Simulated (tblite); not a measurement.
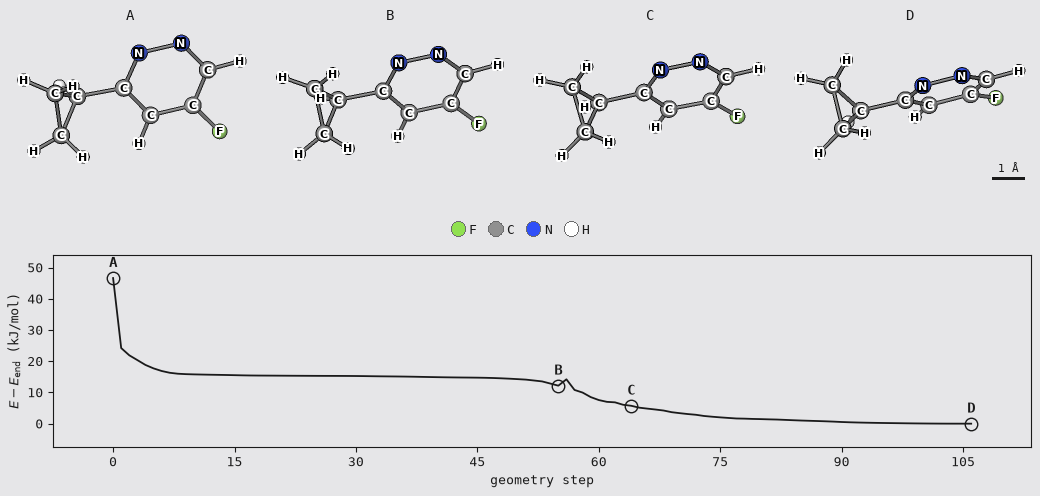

Frames of a relaxation of C7H7FN2, marked on the history of the run. The picture is a ball-and-stick view, seen from a free direction.

The calculation used tblite, GFN2-xTB geometry optimisation, gas phase. 

### What happens along the run?

The F atom moves most after the best rigid fit: 1.32 Å. Largest moves by element: F 1.32 Å, H 1.25 Å, N 1.24 Å, C 0.64 Å. Among the contacts that change: N–N 1.383 → 1.293 Å, C–N 1.359 → 1.317 Å, C–C 1.502 → 1.468 Å, C–C 1.361 → 1.395 Å. Bond angles that change, for instance: C–C–H 119.9° → 116.4°, C–N–N 118.2° → 121.1°, C–C–H 119.2° → 116.3°. Among other motions, torsion angles change about C–C by about 85°. Over 106 geometry steps the energy falls by 46.6 kJ/mol. From step 0 to 55: an H atom moves most (0.55 Å), energy −34.5 kJ/mol. From step 55 to 64: an H atom moves most (0.37 Å), energy −6.44 kJ/mol. From step 64 to 106: the F atom moves most (0.64 Å), energy −5.74 kJ/mol.

```csv
step,"E − E(0), kJ/mol"
0,0.00
1,-22.42
2,-24.74
3,-26.28
4,-27.83
5,-28.94
6,-29.77
7,-30.34
8,-30.64
9,-30.78
10,-30.85
15,-31.11
20,-31.26
25,-31.32
30,-31.38
35,-31.52
40,-31.75
45,-31.90
50,-32.38
55,-34.47
61,-39.65
66,-41.82
71,-43.56
76,-44.80
81,-45.26
86,-45.71
91,-46.20
96,-46.45
101,-46.60
106,-46.64
```
